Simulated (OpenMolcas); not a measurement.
Run report: BHS, excited-state calculation (part 1 of 2)

- system: BHS (hydrogen boron sulfide), SMILES B=S
- method: CASPT2/ANO-XS-VDZ, DKH2 (OpenMolcas 26.06)

Some settings of this run were made unusual or wrong on purpose. The geometry comes from this level: PBE0-D4/def2-TZVP.

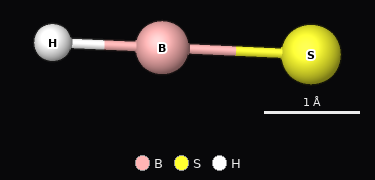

Figure 1. The input geometry (ball-and-stick view, seen at a tilt).

## Input file
```
&gateway
  coord
  3
  bohr
  B     -0.07305681    -0.02751441     0.25464060
  S      0.75432198     0.27899917    -2.63293651
  H     -0.68126517    -0.25148475     2.37827702
  basis = ANO-XS-VDZ
  group = NoSym
  ricd

&seward
  relativistic = R02E00

&rasscf
  fileorb = $CurrDir/step2.RasOrb
  spin = 1
  nactel = 8 0 0
  inactive = 7
  ras2 = 8
  ciroot = 2 2 1
  orblisting = Nothing
  orbappear = Compact

&caspt2
  multistate = all
  ipea = 3
```

Run as:
```bash
export MOLCAS_MEM=1860
pymolcas step19.input > step19.log
```

## Log
```
--- Start Module: gateway ---

                                              &GATEWAY

                       available to each process: 1.9 GB of memory, 1 thread

++    Symmetry information:
      ---------------------

                    Character Table for C1

                             E
                    a        1  x, y, xy, Rz, z, xz, Ry, yz, Rx, I
--

++    Basis set information:
      ----------------------

      Basis set label: B.ANO-XS...3S2P.

      Electronic valence basis set:
      ------------------
      Associated Effective Charge   5.000000 au
      Associated Actual Charge      5.000000 au
      Nuclear Model: Finite nucleus - Gaussian distribution
        Gaussian exponent, Xi/bohr**(-2):  7.11787E+08

      Shell  nPrim  nBasis  Cartesian Spherical Contaminant
         s       8       3        X
         p       4       2        X

      Basis set label: S.ANO-XS...4S3P.

      Electronic valence basis set:
      ------------------
      Associated Effective Charge  16.000000 au
      Associated Actual Charge     16.000000 au
      Nuclear Model: Finite nucleus - Gaussian distribution
        Gaussian exponent, Xi/bohr**(-2):  4.04080E+08

      Shell  nPrim  nBasis  Cartesian Spherical Contaminant
         s      11       4        X
         p       7       3        X

      Basis set label: H.ANO-XS...2S.

      Electronic valence basis set:
      ------------------
      Associated Effective Charge   1.000000 au
      Associated Actual Charge      1.000000 au
      Nuclear Model: Finite nucleus - Gaussian distribution
        Gaussian exponent, Xi/bohr**(-2):  2.12482E+09

      Shell  nPrim  nBasis  Cartesian Spherical Contaminant
         s       4       2        X
--

++    Molecular structure info:
      -------------------------

                    ************************************************
                    **** Cartesian Coordinates / bohr, angstrom ****
                    ************************************************

     Center  Label                x              y              z                     x              y              z
        1      B1              -0.073057      -0.027514       0.254641             -0.038660      -0.014560       0.134750
        2      S2               0.754322       0.278999      -2.632937              0.399170       0.147640      -1.393290
        3      H3              -0.681265      -0.251485       2.378277             -0.360510      -0.133080       1.258530

                    ***************************************
                    *    InterNuclear Distances / bohr    *
                    ***************************************

               1 B1            2 S2            3 H3
    1 B1       0.000000
    2 S2       3.019372        0.000000
    3 H3       2.220340        5.239712        0.000000

                    *******************************************
                    *    InterNuclear Distances / angstrom    *
                    *******************************************

               1 B1            2 S2            3 H3
    1 B1       0.000000
    2 S2       1.597783        0.000000
    3 H3       1.174954        2.772736        0.000000
--

            Nuclear Potential Energy             31.80108482 au

--- Stop Module: gateway /rc=_RC_ALL_IS_WELL_ ---

--- Start Module: seward ---

                                              &SEWARD

                       available to each process: 1.9 GB of memory, 1 thread

               SEWARD will generate:
                  Multipole Moment integrals up to order  2
                  Kinetic Energy integrals
                  Nuclear Attraction integrals (finite nuclei - Gaussian type)
                  One-Electron Hamiltonian integrals
                  Velocity integrals
                  Relativistic Douglas-Kroll-Hess integrals:
                    - Parametrization         : EXP
                    - DKH order of Hamiltonian: 2
                    - DKH order of Properties : 0
                         - multipole moment operators
                         - electric potential operators
                         - contact operators
                  Orbital angular momentum around (  0.5144   0.1901  -1.7954 )
                  Velocity quadrupole around (  0.5144   0.1901  -1.7954 )
                  RI decomposed two-electron repulsion integrals stored Cholesky style
                   - acCD auxiliary basis
                   - CD Threshold:   1.00E-04

                   Integrals are discarded if absolute value <: 1.00E-14
                   Integral cutoff threshold is set to       <: 1.00E-16

            Nuclear Potential Energy             31.80108482 au

      Basis set specifications :
      Symmetry species         a
      Basis functions           24

--- Stop Module: seward /rc=_RC_ALL_IS_WELL_ ---

--- Start Module: rasscf ---

                                              &RASSCF

                       available to each process: 1.9 GB of memory, 1 thread

      Header of the ONEINT file:
      --------------------------

      OrdInt status: non-squared

      Cartesian coordinates in angstrom:
      -----------------------------------------------------
      No.  Label        X            Y            Z
      -----------------------------------------------------
       1   B1        -0.03866000  -0.01456000   0.13475000
       2   S2         0.39917000   0.14764000  -1.39329000
       3   H3        -0.36051000  -0.13308000   1.25853000
      -----------------------------------------------------
      Nuclear repulsion energy =   31.80108482

++    Wave function specifications:
      -----------------------------

      Number of closed shell electrons          14
      Number of electrons in active shells       8
      Max number of holes in RAS1 space          0
      Max nr of electrons in RAS3 space          0
      Number of inactive orbitals                7
      Number of active orbitals                  8
      Number of secondary orbitals               9
      Spin quantum number                      0.0
      State symmetry                             1
--

++    Orbital specifications:
      -----------------------

      Symmetry species                           1
                                                 a
      Frozen orbitals                            0
      Inactive orbitals                          7
      Active orbitals                            8
      RAS1 orbitals                              0
      RAS2 orbitals                              8
      RAS3 orbitals                              0
      Secondary orbitals                         9
      Deleted orbitals                           0
      Number of basis functions                 24
--

++    CI expansion specifications:
      ----------------------------

      Number of CSFs                          1764
      Number of spin combinations             2485
      Number of determinants                  4900
      Number of root(s) required                 2
      Root chosen for geometry opt.              2
      CI roots used                              1     2
      weights                                0.500 0.500
      highest root included in the CI            2
      max. size of the explicit Hamiltonian    200
--

++    Optimization specifications:
      ----------------------------

      RASSCF algorithm: LK RI/DF
      Maximum number of macro iterations       200
      Maximum number of SX iterations          100
      Threshold for RASSCF energy            1.000E-08
      Threshold for max MO rotation          1.000E-01
      Threshold for max BLB element          1.000E-04
      Level shift parameter                  5.000E-01
      Make Quasi-Newton update
--

      The MO-coefficients are taken from the file:
      step2.RasOrb
      Title: RASSCF average (pseudo-natural) orbitals

      Total molecular charge    0.00

      ************************************************************************************************************************
      *                                            Wave function control section                                             *
      ************************************************************************************************************************

                                         RASSCF iterations: Energy and convergence statistics
                                         ----------------------------------------------------

          iter iter root      energy       change     param      element    value   shift minimum  type update hh:mm:ss
 Nr of preliminary CI iterations:   5
        1   1    5    0  -423.81034917    0.00E+00   9.71E-05    9  20 1 -2.71E-05   0.00   0.00    SX    NO    0:00:00
        2   1    4    0  -423.81034917   -3.48E-09   2.86E-05    9  20 1 -9.74E-06   0.00   0.00    SX    NO    0:00:00
        3   1    3    0  -423.81034917   -2.14E-10   1.21E-05    9  20 1 -2.44E-06   0.00   0.00    SX    NO    0:00:00
        4   6    4    0  -423.81035006   -8.84E-07*  7.51E-05    9  20 1  2.75E-05   0.00   0.00    SX    NO    0:00:00
        5   1    4    0  -423.81035006   -3.09E-09   3.04E-05    9  20 1  9.66E-06   0.00   1.27    QN   YES    0:00:00
      Convergence after  5 iterations
        6   1    4    0  -423.81035006   -2.76E-10   3.04E-05   11  22 1 -1.50E-06   0.00   1.27    QN   YES    0:00:00

      ************************************************************************************************************************
                                                      Wave function printout:
                       occupation of active orbitals, and spin coupling of open shells (u,d: Spin up or down)
      ************************************************************************************************************************

      Note: transformation to natural orbitals
      has been made, which may change the order of the CSFs.

      printout of CI-coefficients larger than  0.05 for root  1
      energy=    -423.922932
      conf/sym  11111111     Coeff  Weight
             1  22220000   0.94892 0.90045
             2  222ud000  -0.11863 0.01407
             7  22u20d00   0.11863 0.01407
            18  22202000  -0.10326 0.01066
            29  22udud00   0.09261 0.00858
            51  u22du0d0   0.05249 0.00276
            60  22020200  -0.10327 0.01066
            82  u2d20ud0  -0.05249 0.00276
           106  ud2200ud  -0.05680 0.00323
           113  02220020  -0.05070 0.00257
           118  22uudd00   0.07902 0.00624

      printout of CI-coefficients larger than  0.05 for root  2
      energy=    -423.697768
      conf/sym  11111111     Coeff  Weight
             3  222u0d00   0.68568 0.47015
             6  22u2d000   0.68606 0.47067
            19  2220ud00   0.08518 0.00726
            28  22ud2000   0.08524 0.00727
            30  22ud0200  -0.08518 0.00726
            59  2202ud00  -0.08524 0.00727

      Natural orbitals and occupation numbers for root  1
      sym 1:   1.973303   1.976387   1.945192   1.945193   0.057656   0.057657   0.029857   0.014756

      Natural orbitals and occupation numbers for root  2
      sym 1:   1.972821   1.981021   1.495327   1.495880   0.507509   0.506959   0.027286   0.013198

      ************************************************************************************************************************
      *                                                    Final results                                                     *
      ************************************************************************************************************************

++    Final optimization conditions:
      ------------------------------

      Average CI energy                            -423.81035006
      RASSCF energy for state  2                   -423.69776841
      Super-CI energy                                -0.00000000
      RASSCF energy change                            0.00000000
      Max change in MO coefficients              -4.313E-05
      Max non-diagonal density matrix element     3.043E-05
      Maximum BLB matrix element                 -1.505E-06
      (orbital pair  11,  22 in symmetry   1)
      Norm of electronic gradient            2.989E-02
--

      Final state energy(ies):
      ------------------------

::    RASSCF root number  1 Total energy:   -423.92293172
::    RASSCF root number  2 Total energy:   -423.69776841
      Von Neumann Entropy (Root   1) =  0.55184

      Mulliken population analysis for root number:  1
      -----------------------------------------------

++    Molecular charges:
      ------------------

      Mulliken charges per centre
      ---------------------------

                B1      S2      H3
      Total    5.2074 15.9172  0.8754

      N-E     -0.2074  0.0828  0.1246

      Total electronic charge=   22.000000

      Total            charge=   -0.000000
--

      Expectation values of various properties for root number:  1
      -----------------------------------------------------------

++    Molecular properties:
      ---------------------

      Charge (e):
                      =   -0.0000
      Dipole Moment (debye):
      Origin of the operator (angstrom)=    0.2722    0.1006   -0.9501
                   X= -3.3890E-01               Y= -1.2538E-01               Z=  1.1829E+00           Total=  1.2369E+00
      Quadrupole Moment (debye*angstrom):
      Origin of the operator (angstrom)=    0.2722    0.1006   -0.9501
                  XX= -1.9585E+01              XY=  4.3745E-02              XZ= -4.1242E-01              YY= -1.9687E+01
                  YZ= -1.5268E-01              ZZ= -1.8264E+01
      In traceless form (debye*angstrom)
                  XX= -6.0966E-01              XY=  6.5617E-02              XZ= -6.1864E-01              YY= -7.6261E-01
                  YZ= -2.2902E-01              ZZ=  1.3723E+00
--
```

Cost: the OpenMolcas run behind this (3 atoms in its input) needed 4.5 s of wall time on one thread of Arm Neoverse V1. The host was shared, so the time is rough.
